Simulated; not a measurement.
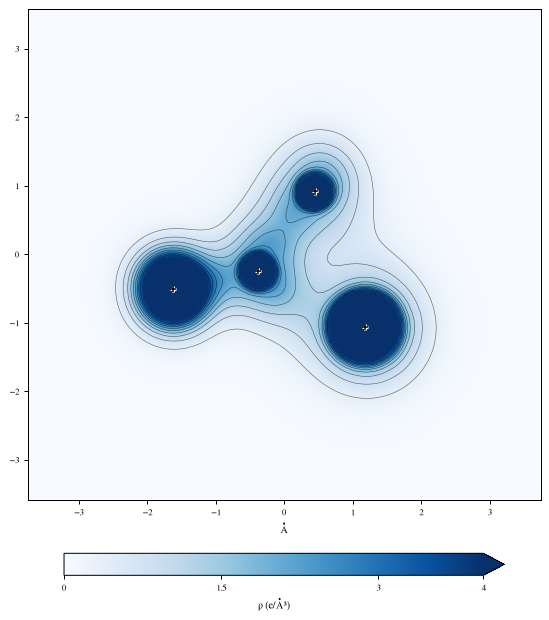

The electron density on a plane through atoms (crosses mark nuclei in the plane).

All numbers below come from an electronic-structure code, isolated molecule in a Gaussian basis; Kohn-Sham density functional theory, functional PBE0.

Candidates:
A. C2H2FSe (SMILES FC1=[Se+]C1) (charge +1)
B. CH6BSi (SMILES B[SiH]C) (doublet)
C. CH3SSn (SMILES [CH3][Sn-]=[S]) (charge −1)

### Which system is this?

Candidate A: C2H2FSe on the plane of atoms C1, Se4 and C2, which holds C, F and Se. C–F (1.26 Å): the density is about 2.9 e/Å³ at the midpoint. C–C (1.43 Å): ρ at the midpoint is about 2 e/Å³.

Timing: 3 timed runs behind this (inputs of 6 to 9 atoms) needed 4.8 to 9.3 s of wall time each, on 1 to 2 threads of Arm Neoverse V1. The hosts were shared, and the program was a development build.
